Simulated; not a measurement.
# Molecular dynamics, with input and output: CH$_{6}$BCl (part 1 of 3)

- system: CH$_{6}$BCl
- method: RKS B3LYP/def2-SVP

It belongs to a series of runs on one base structure; here: dynamics from the highest image of the converged band. Figures and captions count atoms from 1; the log counts them from 0 in places.

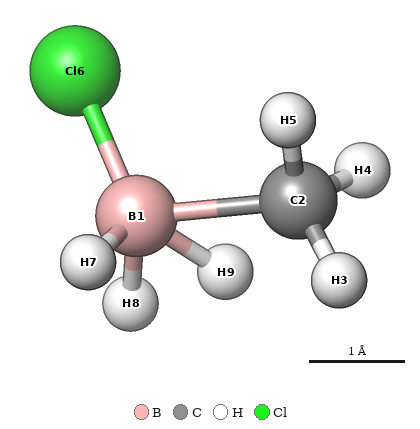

Fig. 1: The starting structure (ball-and-stick view, seen at a tilt; atoms are numbered from 1 in the order of the input). Bond lengths as drawn: B–C 1.77 Å, B–Cl 1.82 Å, B–H 1.20 to 1.30 Å and C–H 1.10 Å.

**The input**
```yaml
crystal:
  periodic: [false, false, false]
  atoms:
    - { symbol: B, position_ang: [-0.082132, -0.306827, 0.182817] }
    - { symbol: C, position_ang: [0.069717, -0.048654, 1.923337] }
    - { symbol: H, position_ang: [-0.885509, -0.04014, 2.467858] }
    - { symbol: H, position_ang: [0.820705, -0.635568, 2.475779] }
    - { symbol: H, position_ang: [0.452262, 0.978592, 1.852494] }
    - { symbol: Cl, position_ang: [1.527083, -0.090276, -0.63869] }
    - { symbol: H, position_ang: [-1.041448, 0.318191, -0.177071] }
    - { symbol: H, position_ang: [-0.443311, -1.545499, 0.057438] }
    - { symbol: H, position_ang: [-0.187367, -1.201818, 1.073939] }
basis:
  gaussian: { orbitals: def2-SVP }
hamiltonian:
  xc: b3lyp
md:
  timestep: 0.5
  n_steps: 200
  ensemble: nve
  temperature: 100.0
  initial_velocities: maxwell_boltzmann
  seed: 10533
```

Hardware: 1 thread of Intel Xeon (Granite Rapids), 32 GiB of memory available, shared host.

Command:
```bash
dft run input.yaml --threads 1 --pin off --max-ram 2048MiB --backend cpu --events-out ev --progress --plain --runs-dir out
```

**Log**
```
Engine: dft, x86_64-unknown-linux-gnu
Functional definition: B3LYP
  parameter a0 = 0.2
  parameter ax = 0.72
  parameter ac = 0.81
  exchange = (1 - a0 - ax)*slater_x + ax*b88_x + a0*exact_x
  correlation = (1 - ac)*vwn_rpa_c + ac*lyp_c
827 factors; integrals over basis functions are off by at most 4.4e-4 eV
mean field evaluation 1: about -14324.1978 eV, gradient 4.0e1 eV
mean field evaluation 2: about -14321.8207 eV, gradient 4.9e1 eV
mean field evaluation 4: about -14328.3699 eV, gradient 9.6e-1 eV
mean field evaluation 8: about -14328.3934 eV, gradient 3.1e-2 eV
mean field -14328.39342761 eV, -526.5587463307 hartree, gradient 3.2e-5 eV, S^2 0.000000; 0 other end points of the search recorded, 0 dependent functions left out
the calculation of the forces begins
reference -14328.39364160 eV, -526.5587541948 hartree; 17, 17 occupied and 59, 59 virtual orbitals, 827 factors
md step     0: t =     0.00 fs  T =   100.0 K  F+E_penalty+E_count = -14328.39342761 eV  E_kin = 0.090482 eV  conserved = -14328.30294561 eV  (24 SCF iters)
these checks for a lower state are left out or cut short: starts, cluster_reference, orbital_swaps, neighbouring_geometries, increment
827 factors; integrals over basis functions are off by at most 4.5e-4 eV
mean field evaluation 16: about -14328.3910 eV, gradient 5.4e-1 eV
mean field -14328.39213944 eV, -526.5586989914 hartree, gradient 2.6e-5 eV, S^2 0.000000; 0 other end points of the search recorded, 0 dependent functions left out
the calculation of the forces begins
reference -14328.39235369 eV, -526.5587068650 hartree; 17, 17 occupied and 59, 59 virtual orbitals, 827 factors
md step     1: t =     0.50 fs  T =    98.6 K  F+E_penalty+E_count = -14328.39213944 eV  E_kin = 0.089209 eV  conserved = -14328.30293068 eV  (22 SCF iters)
[... from here on the SCF iterations and repeated set-up lines of each step are left out, up to the last step ...]
md step     2: t =     1.00 fs  T =    94.9 K  F+E_penalty+E_count = -14328.38872283 eV  E_kin = 0.085835 eV  conserved = -14328.30288821 eV  (22 SCF iters)
md step     3: t =     1.50 fs  T =    89.5 K  F+E_penalty+E_count = -14328.38385026 eV  E_kin = 0.081022 eV  conserved = -14328.30282822 eV  (22 SCF iters)
md step     4: t =     2.00 fs  T =    83.7 K  F+E_penalty+E_count = -14328.37847014 eV  E_kin = 0.075706 eV  conserved = -14328.30276452 eV  (22 SCF iters)
md step     5: t =     2.50 fs  T =    78.3 K  F+E_penalty+E_count = -14328.37359015 eV  E_kin = 0.070880 eV  conserved = -14328.30271059 eV  (22 SCF iters)
md step     6: t =     3.00 fs  T =    74.5 K  F+E_penalty+E_count = -14328.37006588 eV  E_kin = 0.067390 eV  conserved = -14328.30267563 eV  (22 SCF iters)
md step     7: t =     3.50 fs  T =    72.7 K  F+E_penalty+E_count = -14328.36845616 eV  E_kin = 0.065794 eV  conserved = -14328.30266221 eV  (22 SCF iters)
md step     8: t =     4.00 fs  T =    73.3 K  F+E_penalty+E_count = -14328.36898248 eV  E_kin = 0.066316 eV  conserved = -14328.30266625 eV  (22 SCF iters)
md step     9: t =     4.50 fs  T =    76.2 K  F+E_penalty+E_count = -14328.37159362 eV  E_kin = 0.068915 eV  conserved = -14328.30267885 eV  (23 SCF iters)
md step    10: t =     5.00 fs  T =    81.1 K  F+E_penalty+E_count = -14328.37610429 eV  E_kin = 0.073414 eV  conserved = -14328.30268998 eV  (23 SCF iters)
md step    11: t =     5.50 fs  T =    88.0 K  F+E_penalty+E_count = -14328.38235535 eV  E_kin = 0.079664 eV  conserved = -14328.30269148 eV  (23 SCF iters)
md step    12: t =     6.00 fs  T =    96.9 K  F+E_penalty+E_count = -14328.39034368 eV  E_kin = 0.087664 eV  conserved = -14328.30267978 eV  (23 SCF iters)
md step    13: t =     6.50 fs  T =   107.9 K  F+E_penalty+E_count = -14328.40028155 eV  E_kin = 0.097625 eV  conserved = -14328.30265692 eV  (28 SCF iters)
md step    14: t =     7.00 fs  T =   121.5 K  F+E_penalty+E_count = -14328.41256741 eV  E_kin = 0.109937 eV  conserved = -14328.30263033 eV  (28 SCF iters)
md step    15: t =     7.50 fs  T =   138.2 K  F+E_penalty+E_count = -14328.42767319 eV  E_kin = 0.125062 eV  conserved = -14328.30261122 eV  (27 SCF iters)
md step    16: t =     8.00 fs  T =   158.4 K  F+E_penalty+E_count = -14328.44597385 eV  E_kin = 0.143362 eV  conserved = -14328.30261214 eV  (28 SCF iters)
md step    17: t =     8.50 fs  T =   182.3 K  F+E_penalty+E_count = -14328.46755874 eV  E_kin = 0.164914 eV  conserved = -14328.30264431 eV  (28 SCF iters)
md step    18: t =     9.00 fs  T =   209.3 K  F+E_penalty+E_count = -14328.49206772 eV  E_kin = 0.189352 eV  conserved = -14328.30271545 eV  (28 SCF iters)
md step    19: t =     9.50 fs  T =   238.5 K  F+E_penalty+E_count = -14328.51858836 eV  E_kin = 0.215761 eV  conserved = -14328.30282756 eV  (25 SCF iters)
md step    20: t =    10.00 fs  T =   268.2 K  F+E_penalty+E_count = -14328.54564491 eV  E_kin = 0.242670 eV  conserved = -14328.30297499 eV  (28 SCF iters)
md step    21: t =    10.50 fs  T =   296.4 K  F+E_penalty+E_count = -14328.57130851 eV  E_kin = 0.268167 eV  conserved = -14328.30314165 eV  (28 SCF iters)
md step    22: t =    11.00 fs  T =   320.7 K  F+E_penalty+E_count = -14328.59347011 eV  E_kin = 0.290173 eV  conserved = -14328.30329694 eV  (28 SCF iters)
md step    23: t =    11.50 fs  T =   339.2 K  F+E_penalty+E_count = -14328.61032441 eV  E_kin = 0.306930 eV  conserved = -14328.30339411 eV  (28 SCF iters)
md step    24: t =    12.00 fs  T =   351.1 K  F+E_penalty+E_count = -14328.62107010 eV  E_kin = 0.317692 eV  conserved = -14328.30337808 eV  (28 SCF iters)
md step    25: t =    12.50 fs  T =   357.5 K  F+E_penalty+E_count = -14328.62668988 eV  E_kin = 0.323480 eV  conserved = -14328.30320987 eV  (28 SCF iters)
md step    26: t =    13.00 fs  T =   362.0 K  F+E_penalty+E_count = -14328.63043604 eV  E_kin = 0.327531 eV  conserved = -14328.30290518 eV  (28 SCF iters)
md step    27: t =    13.50 fs  T =   370.1 K  F+E_penalty+E_count = -14328.63747087 eV  E_kin = 0.334909 eV  conserved = -14328.30256169 eV  (28 SCF iters)
md step    28: t =    14.00 fs  T =   387.9 K  F+E_penalty+E_count = -14328.65331324 eV  E_kin = 0.350976 eV  conserved = -14328.30233685 eV  (28 SCF iters)
md step    29: t =    14.50 fs  T =   419.0 K  F+E_penalty+E_count = -14328.68148005 eV  E_kin = 0.379118 eV  conserved = -14328.30236213 eV  (28 SCF iters)
md step    30: t =    15.00 fs  T =   463.0 K  F+E_penalty+E_count = -14328.72157076 eV  E_kin = 0.418919 eV  conserved = -14328.30265191 eV  (28 SCF iters)
md step    31: t =    15.50 fs  T =   515.0 K  F+E_penalty+E_count = -14328.76909083 eV  E_kin = 0.466004 eV  conserved = -14328.30308655 eV  (28 SCF iters)
md step    32: t =    16.00 fs  T =   567.8 K  F+E_penalty+E_count = -14328.81723497 eV  E_kin = 0.513744 eV  conserved = -14328.30349140 eV  (28 SCF iters)
md step    33: t =    16.50 fs  T =   614.3 K  F+E_penalty+E_count = -14328.85952458 eV  E_kin = 0.555790 eV  conserved = -14328.30373478 eV  (28 SCF iters)
md step    34: t =    17.00 fs  T =   649.9 K  F+E_penalty+E_count = -14328.89185361 eV  E_kin = 0.588076 eV  conserved = -14328.30377721 eV  (28 SCF iters)
md step    35: t =    17.50 fs  T =   673.7 K  F+E_penalty+E_count = -14328.91319297 eV  E_kin = 0.609538 eV  conserved = -14328.30365450 eV  (28 SCF iters)
md step    36: t =    18.00 fs  T =   687.1 K  F+E_penalty+E_count = -14328.92513248 eV  E_kin = 0.621697 eV  conserved = -14328.30343566 eV  (28 SCF iters)
md step    37: t =    18.50 fs  T =   693.7 K  F+E_penalty+E_count = -14328.93086729 eV  E_kin = 0.627680 eV  conserved = -14328.30318707 eV  (25 SCF iters)
md step    38: t =    19.00 fs  T =   697.6 K  F+E_penalty+E_count = -14328.93417116 eV  E_kin = 0.631215 eV  conserved = -14328.30295589 eV  (28 SCF iters)
md step    39: t =    19.50 fs  T =   702.8 K  F+E_penalty+E_count = -14328.93863238 eV  E_kin = 0.635864 eV  conserved = -14328.30276877 eV  (28 SCF iters)
md step    40: t =    20.00 fs  T =   712.4 K  F+E_penalty+E_count = -14328.94719627 eV  E_kin = 0.644558 eV  conserved = -14328.30263822 eV  (28 SCF iters)
md step    41: t =    20.50 fs  T =   728.7 K  F+E_penalty+E_count = -14328.96193224 eV  E_kin = 0.659361 eV  conserved = -14328.30257117 eV  (28 SCF iters)
md step    42: t =    21.00 fs  T =   753.0 K  F+E_penalty+E_count = -14328.98390243 eV  E_kin = 0.681327 eV  conserved = -14328.30257541 eV  (28 SCF iters)
md step    43: t =    21.50 fs  T =   785.1 K  F+E_penalty+E_count = -14329.01303223 eV  E_kin = 0.710369 eV  conserved = -14328.30266310 eV  (28 SCF iters)
md step    44: t =    22.00 fs  T =   823.5 K  F+E_penalty+E_count = -14329.04794257 eV  E_kin = 0.745096 eV  conserved = -14328.30284647 eV  (28 SCF iters)
md step    45: t =    22.50 fs  T =   865.0 K  F+E_penalty+E_count = -14329.08580574 eV  E_kin = 0.782679 eV  conserved = -14328.30312692 eV  (28 SCF iters)
md step    46: t =    23.00 fs  T =   905.1 K  F+E_penalty+E_count = -14329.12239693 eV  E_kin = 0.818920 eV  conserved = -14328.30347665 eV  (27 SCF iters)
md step    47: t =    23.50 fs  T =   938.1 K  F+E_penalty+E_count = -14329.15261304 eV  E_kin = 0.848795 eV  conserved = -14328.30381837 eV  (27 SCF iters)
md step    48: t =    24.00 fs  T =   959.0 K  F+E_penalty+E_count = -14329.17173090 eV  E_kin = 0.867711 eV  conserved = -14328.30402030 eV  (27 SCF iters)
md step    49: t =    24.50 fs  T =   965.4 K  F+E_penalty+E_count = -14329.17742597 eV  E_kin = 0.873495 eV  conserved = -14328.30393101 eV  (27 SCF iters)
md step    50: t =    25.00 fs  T =   959.8 K  F+E_penalty+E_count = -14329.17194656 eV  E_kin = 0.868471 eV  conserved = -14328.30347605 eV  (28 SCF iters)
md step    51: t =    25.50 fs  T =   950.7 K  F+E_penalty+E_count = -14329.16298725 eV  E_kin = 0.860210 eV  conserved = -14328.30277734 eV  (28 SCF iters)
md step    52: t =    26.00 fs  T =   949.8 K  F+E_penalty+E_count = -14329.16160412 eV  E_kin = 0.859431 eV  conserved = -14328.30217308 eV  (28 SCF iters)
md step    53: t =    26.50 fs  T =   967.1 K  F+E_penalty+E_count = -14329.17707956 eV  E_kin = 0.875051 eV  conserved = -14328.30202877 eV  (28 SCF iters)
md step    54: t =    27.00 fs  T =  1004.7 K  F+E_penalty+E_count = -14329.21156637 eV  E_kin = 0.909117 eV  conserved = -14328.30244976 eV  (28 SCF iters)
md step    55: t =    27.50 fs  T =  1055.9 K  F+E_penalty+E_count = -14329.25858378 eV  E_kin = 0.955397 eV  conserved = -14328.30318648 eV  (25 SCF iters)
md step    56: t =    28.00 fs  T =  1108.3 K  F+E_penalty+E_count = -14329.30666810 eV  E_kin = 1.002824 eV  conserved = -14328.30384408 eV  (28 SCF iters)
md step    57: t =    28.50 fs  T =  1150.6 K  F+E_penalty+E_count = -14329.34524600 eV  E_kin = 1.041084 eV  conserved = -14328.30416171 eV  (28 SCF iters)
md step    58: t =    29.00 fs  T =  1176.6 K  F+E_penalty+E_count = -14329.36871591 eV  E_kin = 1.064606 eV  conserved = -14328.30411028 eV  (28 SCF iters)
md step    59: t =    29.50 fs  T =  1186.3 K  F+E_penalty+E_count = -14329.37715361 eV  E_kin = 1.073343 eV  conserved = -14328.30381035 eV  (28 SCF iters)
md step    60: t =    30.00 fs  T =  1183.9 K  F+E_penalty+E_count = -14329.37467128 eV  E_kin = 1.071259 eV  conserved = -14328.30341192 eV  (28 SCF iters)
md step    61: t =    30.50 fs  T =  1176.1 K  F+E_penalty+E_count = -14329.36717072 eV  E_kin = 1.064145 eV  conserved = -14328.30302614 eV  (28 SCF iters)
md step    62: t =    31.00 fs  T =  1169.1 K  F+E_penalty+E_count = -14329.36056705 eV  E_kin = 1.057852 eV  conserved = -14328.30271525 eV  (28 SCF iters)
md step    63: t =    31.50 fs  T =  1168.4 K  F+E_penalty+E_count = -14329.35971963 eV  E_kin = 1.057210 eV  conserved = -14328.30250963 eV  (28 SCF iters)
md step    64: t =    32.00 fs  T =  1177.5 K  F+E_penalty+E_count = -14329.36786571 eV  E_kin = 1.065439 eV  conserved = -14328.30242702 eV  (28 SCF iters)
md step    65: t =    32.50 fs  T =  1197.8 K  F+E_penalty+E_count = -14329.38628676 eV  E_kin = 1.083804 eV  conserved = -14328.30248291 eV  (28 SCF iters)
md step    66: t =    33.00 fs  T =  1228.3 K  F+E_penalty+E_count = -14329.41405712 eV  E_kin = 1.111368 eV  conserved = -14328.30268929 eV  (28 SCF iters)
md step    67: t =    33.50 fs  T =  1265.3 K  F+E_penalty+E_count = -14329.44789800 eV  E_kin = 1.144855 eV  conserved = -14328.30304257 eV  (28 SCF iters)
md step    68: t =    34.00 fs  T =  1302.8 K  F+E_penalty+E_count = -14329.48232399 eV  E_kin = 1.178822 eV  conserved = -14328.30350191 eV  (28 SCF iters)
md step    69: t =    34.50 fs  T =  1333.3 K  F+E_penalty+E_count = -14329.51040021 eV  E_kin = 1.206435 eV  conserved = -14328.30396494 eV  (28 SCF iters)
md step    70: t =    35.00 fs  T =  1349.6 K  F+E_penalty+E_count = -14329.52543991 eV  E_kin = 1.221180 eV  conserved = -14328.30425974 eV  (28 SCF iters)
md step    71: t =    35.50 fs  T =  1347.8 K  F+E_penalty+E_count = -14329.52367662 eV  E_kin = 1.219488 eV  conserved = -14328.30418910 eV  (28 SCF iters)
md step    72: t =    36.00 fs  T =  1330.1 K  F+E_penalty+E_count = -14329.50713490 eV  E_kin = 1.203480 eV  conserved = -14328.30365532 eV  (28 SCF iters)
md step    73: t =    36.50 fs  T =  1306.3 K  F+E_penalty+E_count = -14329.48480090 eV  E_kin = 1.181984 eV  conserved = -14328.30281651 eV  (25 SCF iters)
md step    74: t =    37.00 fs  T =  1290.7 K  F+E_penalty+E_count = -14329.46992827 eV  E_kin = 1.167824 eV  conserved = -14328.30210431 eV  (28 SCF iters)
md step    75: t =    37.50 fs  T =  1294.8 K  F+E_penalty+E_count = -14329.47348315 eV  E_kin = 1.171520 eV  conserved = -14328.30196283 eV  (23 SCF iters)
md step    76: t =    38.00 fs  T =  1320.9 K  F+E_penalty+E_count = -14329.49763455 eV  E_kin = 1.195156 eV  conserved = -14328.30247883 eV  (23 SCF iters)
md step    77: t =    38.50 fs  T =  1360.7 K  F+E_penalty+E_count = -14329.53449499 eV  E_kin = 1.231188 eV  conserved = -14328.30330674 eV  (28 SCF iters)
md step    78: t =    39.00 fs  T =  1400.5 K  F+E_penalty+E_count = -14329.57114990 eV  E_kin = 1.267172 eV  conserved = -14328.30397763 eV  (28 SCF iters)
md step    79: t =    39.50 fs  T =  1428.4 K  F+E_penalty+E_count = -14329.59666110 eV  E_kin = 1.292427 eV  conserved = -14328.30423413 eV  (28 SCF iters)
md step    80: t =    40.00 fs  T =  1439.1 K  F+E_penalty+E_count = -14329.60619063 eV  E_kin = 1.302093 eV  conserved = -14328.30409761 eV  (28 SCF iters)
md step    81: t =    40.50 fs  T =  1433.7 K  F+E_penalty+E_count = -14329.60101742 eV  E_kin = 1.297284 eV  conserved = -14328.30373352 eV  (28 SCF iters)
md step    82: t =    41.00 fs  T =  1417.9 K  F+E_penalty+E_count = -14329.58622289 eV  E_kin = 1.282915 eV  conserved = -14328.30330809 eV  (28 SCF iters)
md step    83: t =    41.50 fs  T =  1398.3 K  F+E_penalty+E_count = -14329.56815645 eV  E_kin = 1.265229 eV  conserved = -14328.30292738 eV  (28 SCF iters)
md step    84: t =    42.00 fs  T =  1381.5 K  F+E_penalty+E_count = -14329.55269451 eV  E_kin = 1.250052 eV  conserved = -14328.30264221 eV  (28 SCF iters)
md step    85: t =    42.50 fs  T =  1372.5 K  F+E_penalty+E_count = -14329.54432206 eV  E_kin = 1.241848 eV  conserved = -14328.30247447 eV  (23 SCF iters)
md step    86: t =    43.00 fs  T =  1374.0 K  F+E_penalty+E_count = -14329.54569107 eV  E_kin = 1.243253 eV  conserved = -14328.30243790 eV  (23 SCF iters)
md step    87: t =    43.50 fs  T =  1386.8 K  F+E_penalty+E_count = -14329.55735706 eV  E_kin = 1.254812 eV  conserved = -14328.30254494 eV  (23 SCF iters)
md step    88: t =    44.00 fs  T =  1408.9 K  F+E_penalty+E_count = -14329.57759167 eV  E_kin = 1.274791 eV  conserved = -14328.30280057 eV  (23 SCF iters)
md step    89: t =    44.50 fs  T =  1435.8 K  F+E_penalty+E_count = -14329.60236495 eV  E_kin = 1.299179 eV  conserved = -14328.30318577 eV  (28 SCF iters)
md step    90: t =    45.00 fs  T =  1461.2 K  F+E_penalty+E_count = -14329.62574381 eV  E_kin = 1.322109 eV  conserved = -14328.30363517 eV  (28 SCF iters)
md step    91: t =    45.50 fs  T =  1477.6 K  F+E_penalty+E_count = -14329.64102467 eV  E_kin = 1.337005 eV  conserved = -14328.30401977 eV  (28 SCF iters)
md step    92: t =    46.00 fs  T =  1479.5 K  F+E_penalty+E_count = -14329.64280584 eV  E_kin = 1.338647 eV  conserved = -14328.30415911 eV  (24 SCF iters)
md step    93: t =    46.50 fs  T =  1465.3 K  F+E_penalty+E_count = -14329.62971713 eV  E_kin = 1.325819 eV  conserved = -14328.30389764 eV  (28 SCF iters)
md step    94: t =    47.00 fs  T =  1440.4 K  F+E_penalty+E_count = -14329.60657916 eV  E_kin = 1.303334 eV  conserved = -14328.30324512 eV  (28 SCF iters)
md step    95: t =    47.50 fs  T =  1416.3 K  F+E_penalty+E_count = -14329.58394827 eV  E_kin = 1.281469 eV  conserved = -14328.30247957 eV  (28 SCF iters)
md step    96: t =    48.00 fs  T =  1405.5 K  F+E_penalty+E_count = -14329.57373919 eV  E_kin = 1.271696 eV  conserved = -14328.30204281 eV  (23 SCF iters)
md step    97: t =    48.50 fs  T =  1415.1 K  F+E_penalty+E_count = -14329.58265269 eV  E_kin = 1.280437 eV  conserved = -14328.30221617 eV  (23 SCF iters)
md step    98: t =    49.00 fs  T =  1442.5 K  F+E_penalty+E_count = -14329.60808144 eV  E_kin = 1.305207 eV  conserved = -14328.30287428 eV  (23 SCF iters)
md step    99: t =    49.50 fs  T =  1476.9 K  F+E_penalty+E_count = -14329.63992349 eV  E_kin = 1.336321 eV  conserved = -14328.30360279 eV  (28 SCF iters)
md step   100: t =    50.00 fs  T =  1506.0 K  F+E_penalty+E_count = -14329.66666217 eV  E_kin = 1.362621 eV  conserved = -14328.30404082 eV  (28 SCF iters)
md step   101: t =    50.50 fs  T =  1521.6 K  F+E_penalty+E_count = -14329.68087019 eV  E_kin = 1.376784 eV  conserved = -14328.30408618 eV  (27 SCF iters)
md step   102: t =    51.00 fs  T =  1522.1 K  F+E_penalty+E_count = -14329.68104403 eV  E_kin = 1.377198 eV  conserved = -14328.30384610 eV  (28 SCF iters)
md step   103: t =    51.50 fs  T =  1510.5 K  F+E_penalty+E_count = -14329.67024509 eV  E_kin = 1.366758 eV  conserved = -14328.30348694 eV  (28 SCF iters)
md step   104: t =    52.00 fs  T =  1492.6 K  F+E_penalty+E_count = -14329.65366295 eV  E_kin = 1.350530 eV  conserved = -14328.30313293 eV  (28 SCF iters)
md step   105: t =    52.50 fs  T =  1474.1 K  F+E_penalty+E_count = -14329.63666100 eV  E_kin = 1.333816 eV  conserved = -14328.30284538 eV  (28 SCF iters)
```

The B3LYP/def2-SVP dynamics run behind this (9 atoms in its input) took 4 min (wall time) on one thread of Intel Xeon 6975P-C (Granite Rapids). The machine was shared, and the program was a development build.
